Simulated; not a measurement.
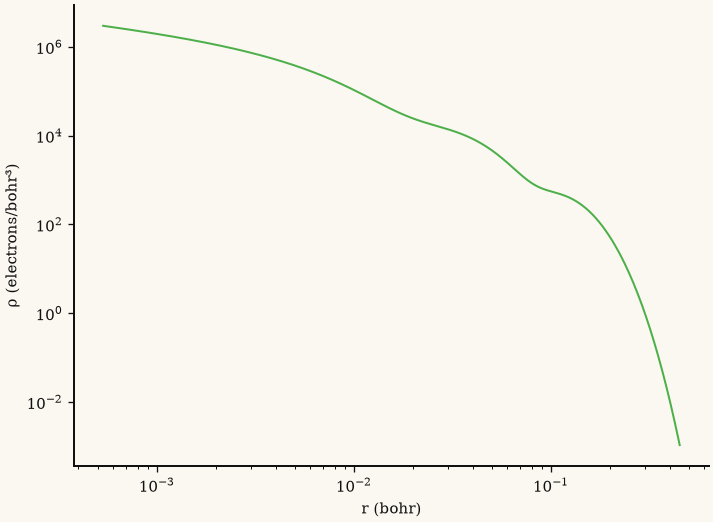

System: Pu⁷⁶⁺ (Z = 94, 18 electrons), configuration [Ar]. The calculation used the in-house radial solver at this level: scalar-relativistic Kohn-Sham, PBE, spin-unpolarised, spherical densities, finite nucleus.

The plot shows the electron density ρ(r) on a logarithmic scale.

### Describe it and give its main numbers.

The density falls from 3.0×10⁶ electrons/bohr³ at the inner end (r = 0.00053 bohr) to 0.001 at r = 0.451 bohr, a common measure of the size of an atom or ion. The steps in the slope mark the shells; the radial density has its minima at 0.017 and 0.087 bohr.

Cost: the run behind this needed 0.04 s of wall time on one thread (processor not recorded).
